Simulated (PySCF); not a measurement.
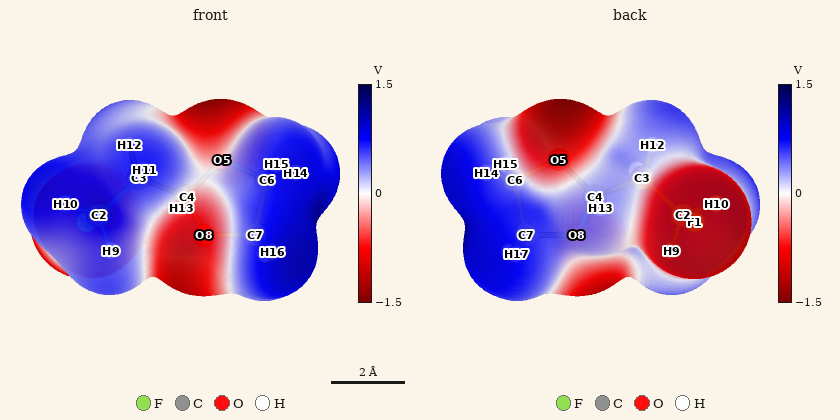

Figure 1: C5H9FO2. The molecular electrostatic potential painted on the density surface at 0.002 e/bohr³, seen from the front and from behind; red is negative and blue positive.

Geometry: GFN2-xTB.

Theory: PBE0/pcSseg-1, SCF density, gas phase, non-relativistic in PySCF 2.14.0.

```xyz
17

F     2.5629   -1.7648   -0.1268
C     2.4331   -0.4104   -0.3223
C     1.3863    0.1644    0.6180
C    -0.0116   -0.3404    0.2667
O    -0.9558    0.1047    1.2218
C    -2.1087    0.5558    0.5351
C    -1.8199    0.2130   -0.9343
O    -0.4132    0.1663   -0.9776
H     2.1411   -0.2666   -1.3665
H     3.4188    0.0266   -0.1341
H     1.3923    1.2511    0.5395
H     1.6004   -0.1238    1.6470
H    -0.0202   -1.4486    0.2503
H    -2.9923    0.0444    0.9251
H    -2.2134    1.6366    0.6855
H    -2.1611    0.9692   -1.6395
H    -2.2457   -0.7653   -1.1977
```

Which sites attract a positive test charge, and which a negative one?

Answer. A positive charge is drawn to the negative regions and a negative charge to the positive ones. The most negative region (about −1.4 V, or −32 kcal/mol for a unit charge) lies over O5, the most positive (about +1.2 V, or +28 kcal/mol for a unit charge) over C6 and C7. O5 is a likely acceptor of a hydrogen bond.

What dipole moment does the calculation give?

Answer. Its dipole moment is 2.39 D.

Timing: the PBE0/pcSseg-1 NMR shielding run behind this (17 atoms in its input) took 55 s of wall time on one thread of Arm Neoverse N1, with a peak memory of 0.82 GiB. The host was shared with other jobs, which can slow a run.
